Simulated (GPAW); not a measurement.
# Magnetic state of 1 ML Fe on Ir(001), 3 substrate layers from several starts, part 2 of 2

Aim: find out whether 1 ML Fe on Ir(001), 3 substrate layers carries moments, and which collinear order costs least.

GPAW 26.7.0; PBE; plane waves with GPAW's PAW setups, scalar-relativistic.

So far, largest spin moment in the augmentation sphere (μB): step 2 (run 1 (ferro +)) 2.83.

### 3. Start 2: antiferro q=(0,1/2,0) +-

Another pattern of signs weighs the neighbour shells otherwise.

The cell is doubled to 8 atoms to hold this order. Its mesh is chosen so that both cells sample the same points.

order2.py reads:

```python
import json
import numpy as np
from ase import Atoms
from ase.parallel import paropen, parprint
from gpaw import GPAW

atoms = Atoms(['Ir', 'Ir', 'Ir', 'Ir', 'Ir', 'Ir', 'Fe', 'Fe'],
    cell=[[2.709068, 0.0, 0.0],
         [0.0, 5.418136, 0.0],
         [0.0, 0.0, 19.6106]],
    scaled_positions=[[0.0, 0.0, 0.35695],
         [0.0, 0.5, 0.35695],
         [0.5, 0.25, 0.454632],
         [0.5, 0.75, 0.454632],
         [0.0, 0.0, 0.552314],
         [0.0, 0.5, 0.552314],
         [0.5, 0.25, 0.64305],
         [0.5, 0.75, 0.64305]],
    pbc=True,
    magmoms=[0.0, 0.0, 0.0, 0.0, 0.0, 0.0, 2.8, -2.8])
atoms.calc = GPAW(mode={'name': 'pw', 'ecut': 500},
    xc='PBE',
    kpts={'size': (12, 6, 1), 'gamma': True},
    occupations={'name': 'fermi-dirac', 'width': 0.05},
    convergence={'density': 1e-05, 'energy': 1e-05},
    maxiter=250,
    symmetry={'tolerance': 1e-4},
    txt='order2.txt')
e = atoms.get_potential_energy(force_consistent=True)
res = {'free_energy': e, 'energy_sigma0': atoms.get_potential_energy(), 'fermi_energy': atoms.calc.get_fermi_level()}
res['moments'] = atoms.get_magnetic_moments().tolist()
res['total'] = atoms.get_magnetic_moment()
parprint('site moments (muB):', np.round(res['moments'], 3))
parprint(f"total moment: {res['total']:.3f} muB")
parprint(f'free energy: {e:.6f} eV')
atoms.calc.write('order2.gpw')
with paropen('results.json', 'w') as f:
    json.dump(res, f)
```

Run with:

```
$ OMP_NUM_THREADS=1 mpirun -n 4 gpaw python order2.py > order2.log
```

Numbers of over 12 decimals in the logs are rounded to 6 here.

Output:

```text
site moments (muB): [ 0.     0.     0.106 -0.106  0.     0.     2.766 -2.766]
total moment: -0.000 muB
free energy: -69.454330 eV

--- order2.txt ---
Input parameters:
  mode=PW(ecut=500),
  convergence={'density': 1e-05, 'energy': 1e-05},
  kpts=MonkhorstPack(size=(12, 6, 1), gamma=True),
  maxiter=250,
  occupations=Occupations(name='fermi-dirac', width=0.05),
  symmetry=Symmetry(tolerance=0.0001),
  xc=XC(name='PBE')

Diagonalizing LCAO Hamiltonian
Converting LCAO to pw mode
    .------.
   /|      |
  / |      |
 *  |      |
 |  |      |
 |  |      |
 |  |      |
 |  |      |
 |  |      |
 |  |  Fe  |
 |  |      |
 |  |Fe    |
 | Ir      |
 |  |      |
 Ir |  Ir  |
 |  |Ir    |
 |  |      |
 | Ir      |
 Ir |      |
 |  |      |
 |  |      |
 |  |      |
 |  |      |
 |  |      |
 |  .------.
 | /      /
 |/      /
 *------*

Atoms  # Å, Bohr magnetons
|   | symbol |        x |        y |         z |    initial magnetic moments |
|---|--------|----------|----------|-----------|-----------------------------|
| 0 |     Ir | 0.000000 | 0.000000 |  7.000004 | ( 0.0000,  0.0000,  0.0000) |
| 1 |     Ir | 0.000000 | 2.709068 |  7.000004 | ( 0.0000,  0.0000,  0.0000) |
| 2 |     Ir | 1.354534 | 1.354534 |  8.915606 | ( 0.0000,  0.0000,  0.0000) |
| 3 |     Ir | 1.354534 | 4.063602 |  8.915606 | ( 0.0000,  0.0000,  0.0000) |
| 4 |     Ir | 0.000000 | 0.000000 | 10.831209 | ( 0.0000,  0.0000,  0.0000) |
| 5 |     Ir | 0.000000 | 2.709068 | 10.831209 | ( 0.0000,  0.0000,  0.0000) |
| 6 |     Fe | 1.354534 | 1.354534 | 12.610596 | ( 0.0000,  0.0000,  2.8000) |
| 7 |     Fe | 1.354534 | 4.063602 | 12.610596 | ( 0.0000,  0.0000, -2.8000) |

Unit cell  # Å
| periodic |        x |        y |         z |   lengths |    angles |
|----------|----------|----------|-----------|-----------|-----------|
|      yes | 2.709068 | 0.000000 |  0.000000 |  2.709068 | 90.000000 |
|      yes | 0.000000 | 5.418136 |  0.000000 |  5.418136 | 90.000000 |
|      yes | 0.000000 | 0.000000 | 19.610600 | 19.610600 | 90.000000 |

Number of symmetries: 2

BZ-sampling:
  Number of BZ points: 72
  Number of IBZ points: 28

  Monkhorst-Pack size: [12, 6, 1]
  Monkhorst-Pack shift: [0.041667, 0.083333, 0.0]

Plane wave coefficients: 7372
Cutoff: 500.0 eV

Spin-components: 2 (collinear spins)
Bands:           68
Projectors:      48
Spin-degeneracy: 1
Datatype:        complex128

Parallelization:
  kpt:    4
  domain: 1
  band:   1

Density:
  Valence electrons: 106.0
  Components: 2
  Grid points: [ 14  28 105]
  Charge: 0.0  # |e|

Potential:
  Grid points: [ 14  28 105]

[... setups left out ...]
Reference energy: -2976148.005213  # eV

eigensolver:
  PPCG
  Converge bands: occupied
  niter=2

density mixing:
  MSR1-Mixer
  Pratt-step length: 0.05
  Maximum mixing coefficient: 0.75
  Old densities: 10
  SVD Regularization: 0.005
  Good broyden scale: 1.0
  Trust region scale: 1.0
  Backstep threshold: 4.0
  History deletion threshold: 6.0
  Fourier metric: weight=20.0, sigma=0.015

occupation numbers:
  Fermi-Dirac:
    width: 0.0500  # eV

poisson solver:
  ecut: 4000.0  # eV

xc functional:
  name: PBE with 2 nearest neighbor stencil

convergence criteria:
- Maximum integral of absolute [dens]ity change: 1e-05 electrons / valence electron
- Maximum [total energy] change in last 3 cyles: 1e-05 eV / valence electron
- Maximum integral of absolute [eigenst]ate change: 4e-08 eV^2 / valence electron
maximum number of iterations: 250

SCF iterations
|iter     |      energy | eigst |  dens |  magmom |
|---------|-------------|-------|-------|---------|
|iter:   1|       0s |  -72.793686 | +0.31 |       |  +0.0000|
|iter:   2|      13s |  -96.651902 | -0.52 | -0.91 |  +0.0000|
|iter:   3|      25s |  -70.609842 | -0.91 | -0.70 |  -0.0000|
|iter:   4|      37s |  -70.119537 | -1.92 | -1.20 |  -0.0000|
|iter:   5|      49s |  -69.678343 | -2.21 | -1.24 |  -0.0000|
|iter:   6|      61s |  -69.407770 | -2.13 | -1.36 |  +0.0000|
|iter:   7|      73s |  -69.204217 | -1.95 | -1.45 |  +0.0000|
|iter:   8|      86s |  -69.219887 | -2.51 | -1.54 |  +0.0000|
|iter:   9|      98s |  -69.205651 | -2.81 | -1.56 |  +0.0000|
|iter:  10|     110s |  -69.259756 | -2.68 | -1.71 |  -0.0000|
|iter:  11|     122s |  -69.282064 | -3.34 | -1.79 |  +0.0000|
|iter:  12|     134s |  -69.364511 | -2.85 | -1.87 |  +0.0000|
|iter:  13|     146s |  -69.407348 | -2.75 | -2.03 |  +0.0000|
|iter:  14|     159s |  -69.413618 | -3.27 | -2.29 |  -0.0000|
|iter:  15|     171s |  -69.416493 | -3.64 | -2.22 |  +0.0000|
|iter:  16|     183s |  -69.422919 | -3.50 | -2.60 |  -0.0000|
|iter:  17|     195s |  -69.418938 | -3.80 | -2.59 |  +0.0000|
|iter:  18|     207s |  -69.418696 | -4.68 | -2.90 |  -0.0000|
|iter:  19|     219s |  -69.418754c| -5.31 | -3.50 |  +0.0000|
|iter:  20|     231s |  -69.418781c| -5.91 | -3.65 |  -0.0000|
|iter:  21|     243s |  -69.418771c| -6.36 | -4.07 |  +0.0000|
|iter:  22|     255s |  -69.418804c| -6.70 | -3.95 |  -0.0000|
|iter:  23|     268s |  -69.418809c| -6.91 | -4.31 |  +0.0001|
|iter:  24|     280s |  -69.418806c| -7.30 | -4.13 |  -0.0000|
|iter:  25|     291s |  -69.418809c| -7.52c| -4.72 |  -0.0000|
|iter:  26|     299s |  -69.418812c| -7.70c| -4.95 |  +0.0000|
|iter:  27|     305s |  -69.418812c| -7.89c| -5.16c|  -0.0000|

Converged in 27 steps
Energy contributions relative to reference atoms: (reference = -2976148.005213)

Energy contributions:
  Kinetic:          31.172365
  Coulomb:         -28.049225
  Zero:             -1.240501
  External:          0.000000
  Xc:              -71.265935
  Entropy:          -0.071035
  Spinorbit:         0.000000
  ----------------------------
  Free energy:     -69.454330
  Extrapolated:    -69.418812

dipole moment: (-39.267502, -39.267488, 0.199536)  # |e|*Ang

Total magnetic moment: (0.000000, 0.000000, -0.000002)

Local magnetic moments
|        x |        y |         z |
|----------|----------|-----------|
| 0.000000 | 0.000000 |  0.000000 |  # Ir   0
| 0.000000 | 0.000000 |  0.000000 |  # Ir   1
| 0.000000 | 0.000000 |  0.105571 |  # Ir   2
| 0.000000 | 0.000000 | -0.105572 |  # Ir   3
| 0.000000 | 0.000000 |  0.000000 |  # Ir   4
| 0.000000 | 0.000000 |  0.000000 |  # Ir   5
| 0.000000 | 0.000000 |  2.766379 |  # Fe   6
| 0.000000 | 0.000000 | -2.766380 |  # Fe   7

Fermi level: 2.220
Eigenvalues  # (at kpt = [-0.000, 0.000, 0.000])
| band index |      eig [eV] | occ [0-1] |      eig [eV] | occ [0-1] |
|------------|---------------|-----------|---------------|-----------|
|          0 |       -47.818 |     1.000 |       -47.818 |     1.000 |
|        ... |               |           |               |           |
|         44 |         0.654 |     1.000 |         0.654 |     1.000 |
|         45 |         0.705 |     1.000 |         0.705 |     1.000 |
|         46 |         1.170 |     1.000 |         1.170 |     1.000 |
|         47 |         1.282 |     1.000 |         1.282 |     1.000 |
|         48 |         1.445 |     1.000 |         1.445 |     1.000 |
|         49 |         1.459 |     1.000 |         1.459 |     1.000 |
|         50 |         1.642 |     1.000 |         1.642 |     1.000 |
|         51 |         2.026 |     0.980 |         2.026 |     0.980 |
|         52 |         2.286 |     0.212 |         2.286 |     0.212 |
|         53 |         2.286 |     0.210 |         2.286 |     0.210 |
|         54 |         2.443 |     0.011 |         2.443 |     0.011 |
|         55 |         2.474 |     0.006 |         2.474 |     0.006 |
|         56 |         2.849 |     0.000 |         2.849 |     0.000 |
|         57 |         2.985 |     0.000 |         2.985 |     0.000 |
|         58 |         3.243 |     0.000 |         3.243 |     0.000 |
|         59 |         3.305 |     0.000 |         3.305 |     0.000 |
|        ... |               |           |               |           |
|         67 |         6.167 |     0.000 |         6.167 |     0.000 |

No gap
No difference between direct/indirect transitions
```

Wall time 5.5 min (4 MPI ranks of Arm Neoverse V1, shared host); peak memory 1.6 GiB; 22 min of CPU time.

Spin moment in the augmentation sphere by atom:

| atom | spin moment in the augmentation sphere (μB) |
| --- | --- |
| Ir1 | 0.00 |
| Ir2 | 0.00 |
| Ir3 | 0.11 |
| Ir4 | -0.11 |
| Ir5 | 0.00 |
| Ir6 | 0.00 |
| Fe7 | 2.77 |
| Fe8 | -2.77 |

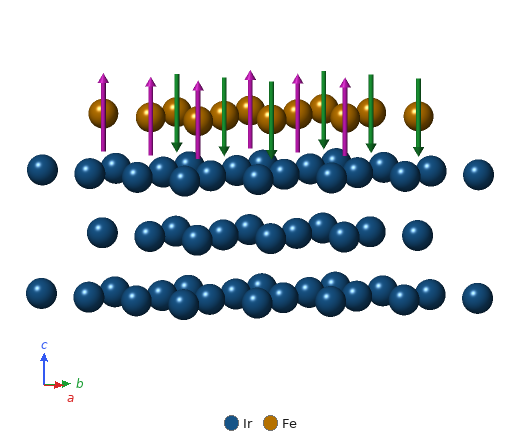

Spin moment in the augmentation sphere as arrows, the longest 2.77 μB. Up and down stand for the sign. Arrows give size and sign along the axis of quantisation, drawn up and down the page. The two directions have two colours. 3×2×1 cells are drawn. Some periodic images of atoms are drawn too.

Read from the output:

```
magnetization : 0 μB
final state   : antiferromagnetic
```

It lies 20.2 meV a seeded atom under the first start, and its largest moment is 2.77 μB against 2.83 μB.

### 4. Start 3: antiferro q=(1/2,1/2,0) +-

An opposed order shows whether the pairs that it reverses prefer unlike signs.

This order needs a doubled cell of 8 atoms. Its mesh is chosen so that both cells sample the same points.

order3.py reads:

```python
import json
import numpy as np
from ase import Atoms
from ase.parallel import paropen, parprint
from gpaw import GPAW

atoms = Atoms(['Ir', 'Ir', 'Ir', 'Ir', 'Ir', 'Ir', 'Fe', 'Fe'],
    cell=[[5.418136, 0.0, 0.0],
         [2.709068, 2.709068, 0.0],
         [0.0, 0.0, 19.6106]],
    scaled_positions=[[0.0, 0.0, 0.35695],
         [0.5, 0.0, 0.35695],
         [0.0, 0.5, 0.454632],
         [0.5, 0.5, 0.454632],
         [0.0, 0.0, 0.552314],
         [0.5, 0.0, 0.552314],
         [0.0, 0.5, 0.64305],
         [0.5, 0.5, 0.64305]],
    pbc=True,
    magmoms=[0.0, 0.0, 0.0, 0.0, 0.0, 0.0, 2.8, -2.8])
atoms.calc = GPAW(mode={'name': 'pw', 'ecut': 500},
    xc='PBE',
    kpts={'size': (6, 12, 1), 'gamma': True},
    occupations={'name': 'fermi-dirac', 'width': 0.05},
    convergence={'density': 1e-05, 'energy': 1e-05},
    maxiter=250,
    symmetry={'tolerance': 1e-4},
    txt='order3.txt')
e = atoms.get_potential_energy(force_consistent=True)
res = {'free_energy': e, 'energy_sigma0': atoms.get_potential_energy(), 'fermi_energy': atoms.calc.get_fermi_level()}
res['moments'] = atoms.get_magnetic_moments().tolist()
res['total'] = atoms.get_magnetic_moment()
parprint('site moments (muB):', np.round(res['moments'], 3))
parprint(f"total moment: {res['total']:.3f} muB")
parprint(f'free energy: {e:.6f} eV')
atoms.calc.write('order3.gpw')
with paropen('results.json', 'w') as f:
    json.dump(res, f)
```

Run with:

```
$ OMP_NUM_THREADS=1 mpirun -n 4 gpaw python order3.py > order3.log
```

Output:

```text
site moments (muB): [ 0.    -0.    -0.081  0.081 -0.     0.     2.834 -2.834]
total moment: 0.000 muB
free energy: -69.441205 eV

--- order3.txt ---
Input parameters:
  mode=PW(ecut=500),
  convergence={'density': 1e-05, 'energy': 1e-05},
  kpts=MonkhorstPack(size=(6, 12, 1), gamma=True),
  maxiter=250,
  occupations=Occupations(name='fermi-dirac', width=0.05),
  symmetry=Symmetry(tolerance=0.0001),
  xc=XC(name='PBE')
[...]
|         44 |         1.481 |     1.000 |         1.481 |     1.000 |
[...]
|         54 |         2.942 |     0.000 |         2.942 |     0.000 |
|         55 |         3.080 |     0.000 |         3.080 |     0.000 |
|         56 |         3.223 |     0.000 |         3.223 |     0.000 |
|        ... |               |           |               |           |
|         67 |         8.705 |     0.000 |         8.705 |     0.000 |

No gap
No difference between direct/indirect transitions

[key lines of the parts left out:]
Free energy:     -69.441205
Converged in 28 steps
dipole moment: (-111.410939, -39.268879, 0.167180)  # |e|*Ang
Fermi level: 2.143
```

Wall time 9.4 min (4 MPI ranks); peak memory 2 GiB; 38 min of CPU time.

Spin moment in the augmentation sphere by atom:

| atom | spin moment in the augmentation sphere (μB) |
| --- | --- |
| Ir1 | 0.00 |
| Ir2 | 0.00 |
| Ir3 | -0.08 |
| Ir4 | 0.08 |
| Ir5 | 0.00 |
| Ir6 | 0.00 |
| Fe7 | 2.83 |
| Fe8 | -2.83 |

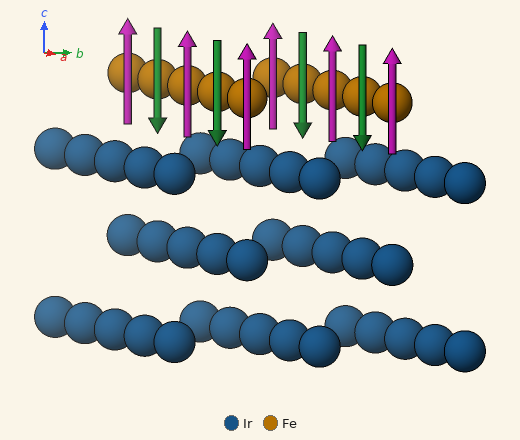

Spin moment in the augmentation sphere as arrows, the longest 2.83 μB. Up and down stand for the sign. Arrows give size and sign along the axis of quantisation, drawn up and down the page. The two directions have two colours. 2×2×1 cells are drawn. Some periodic images of atoms are drawn too.

Numbers from this step:

| Item | Value |
| --- | --- |
| magnetization | 0 μB |
| final state | antiferromagnetic |

It lies 13.7 meV a seeded atom under the first start, and its largest moment is 2.83 μB against 2.83 μB.

### 5. Start 4: no spin polarisation

A run without seeds gives the energy of the state without moments.

nospin.py reads:

```python
import json
import numpy as np
from ase import Atoms
from ase.parallel import paropen, parprint
from gpaw import GPAW

atoms = Atoms(['Ir', 'Ir', 'Ir', 'Fe'],
    cell=[[2.709068, 0.0, 0.0],
         [0.0, 2.709068, 0.0],
         [0.0, 0.0, 19.6106]],
    scaled_positions=[[0.0, 0.0, 0.35695],
         [0.5, 0.5, 0.454632],
         [0.0, 0.0, 0.552314],
         [0.5, 0.5, 0.64305]],
    pbc=True)
atoms.calc = GPAW(mode={'name': 'pw', 'ecut': 500},
    xc='PBE',
    kpts={'size': (12, 12, 1), 'gamma': True},
    occupations={'name': 'fermi-dirac', 'width': 0.05},
    convergence={'density': 1e-05, 'energy': 1e-05},
    maxiter=250,
    symmetry={'tolerance': 1e-4},
    txt='nospin.txt')
e = atoms.get_potential_energy(force_consistent=True)
res = {'free_energy': e, 'energy_sigma0': atoms.get_potential_energy(), 'fermi_energy': atoms.calc.get_fermi_level()}
parprint(f'free energy: {e:.6f} eV')
atoms.calc.write('nospin.gpw')
with paropen('results.json', 'w') as f:
    json.dump(res, f)
```

Run with:

```
$ OMP_NUM_THREADS=1 mpirun -n 4 gpaw python nospin.py > nospin.log
```

Output:

```text
free energy: -34.017337 eV

--- nospin.txt ---
Input parameters:
  mode=PW(ecut=500),
  convergence={'density': 1e-05, 'energy': 1e-05},
  kpts=MonkhorstPack(size=(12, 12, 1), gamma=True),
  maxiter=250,
  occupations=Occupations(name='fermi-dirac', width=0.05),
  symmetry=Symmetry(tolerance=0.0001),
  xc=XC(name='PBE')

Diagonalizing LCAO Hamiltonian
Converting LCAO to pw mode
   .------.
  /|      |
 * |      |
[...]
|        ... |               |           |
|         18 |        -0.038 |     2.000 |
|         19 |         0.261 |     2.000 |
|         20 |         0.318 |     2.000 |
|         21 |         0.514 |     2.000 |
[...]
|         31 |         3.110 |     0.000 |
|         32 |         3.110 |     0.000 |
|         33 |         3.823 |     0.000 |
|        ... |               |           |
|         35 |         7.312 |     0.000 |

No gap
No difference between direct/indirect transitions

[key lines of the parts left out:]
Free energy:     -34.017337
Converged in 22 steps
dipole moment: (-19.650339, -19.650339, 0.060163)  # |e|*Ang
Fermi level: 1.999
```

Wall time 33 s (4 MPI ranks); peak memory 0.82 GiB; 2.2 min of CPU time.

Read from the output:

```
final state : non-magnetic (no spin polarisation)
```

It lies 690 meV a seeded atom over the first start.

### 6. Ranking

These are free energies at a smearing of 0.05 eV, so its entropy term is in the differences. They are divided by the number of seeded atoms, so that cells of unlike size compare. Wavevectors q in the names are fractions of the reciprocal vectors of the first run's cell.

Orders:

| start | final state | typed order kept | energy over the lowest (meV a seeded atom) | largest site moment (μB) | net moment (μB a primitive cell) | mesh matched | CPU time (s) |
| --- | --- | --- | --- | --- | --- | --- | --- |
| ferro + | ferromagnetic | yes | 20.23 | 2.831 | 3.047 | yes | 307.2 |
| antiferro q=(0,1/2,0) +- | antiferromagnetic | yes | 0 | 2.766 | 0 | yes | 1308 |
| antiferro q=(1/2,1/2,0) +- | antiferromagnetic | yes | 6.563 | 2.834 | 0 | yes | 2262 |
| no spin polarisation | non-magnetic | - | 709.8 | 0 | 0 | yes | 131.2 |

### 7. Outcome

| Property | Result |
| --- | --- |
| lowest state found | antiferromagnetic (typed antiferro q=(0,1/2,0) +-) |
| largest site moment | 2.77 μB |
| next state | antiferromagnetic, 6.56 meV a seeded atom higher |
| energy gained by spin polarisation | 710 meV a seeded atom |

In words: The lowest state found is antiferromagnetic, reached from the start antiferro q=(0,1/2,0) +-, with moments up to 2.77 μB. The next state costs 6.6 meV a seeded atom. This is the lowest of 4 finished starts, no proof of the ground state.

[Logs and program files are shortened in this print: banners, set-up blocks, solver, clock and traceback lines can be left out without a mark of their own.]

[Logs are printed without paths, hosts, clocks, repeated set-up lines and the standing remarks that a program may print on its own settings, such as how far it seeks lower states.]

[Hosts, paths, dates, database ids (printed as entryN), source tags and the programs' standing remarks are cut or masked in the printed files.]

[Where a cell is said to come from a database of computed structures, the database is the Materials Project.]
